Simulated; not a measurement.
# Transmission over the surface Brillouin zone: Σ11(113) grain boundary in fcc Ag with Al (substitutional)

Electrons pass Σ11(113) grain boundary in fcc Ag with Al (substitutional) along the stacking direction (PBE). Each point is one wave vector in the plane, which is kept on the way through; one spin is counted, at the Fermi level. The mesh has 22 × 22 points. The cell repeats in the plane, so there is one such atom to every 14 Å².

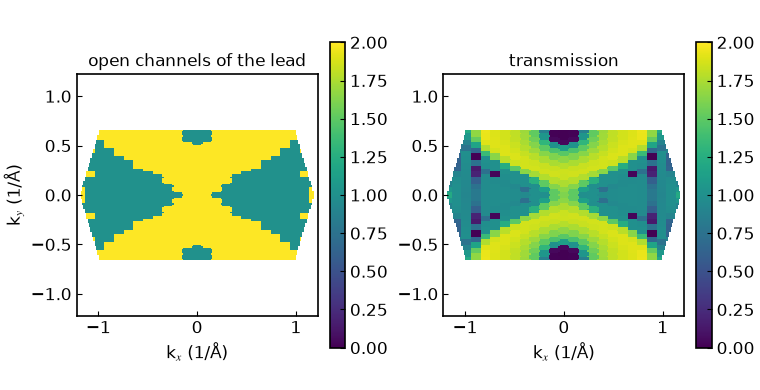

Averaged over the zone the lead offers 1.57 channels a cell and 1.3 pass, 82 %.

Values given without a source come from calculations.

Cost of the run (SCF and transmission, PBE, AlAg33, 34 atoms, k-mesh 9×9×1, cutoff 420 eV): 13 min of wall time on 4 threads of Arm Neoverse V1, shared host.
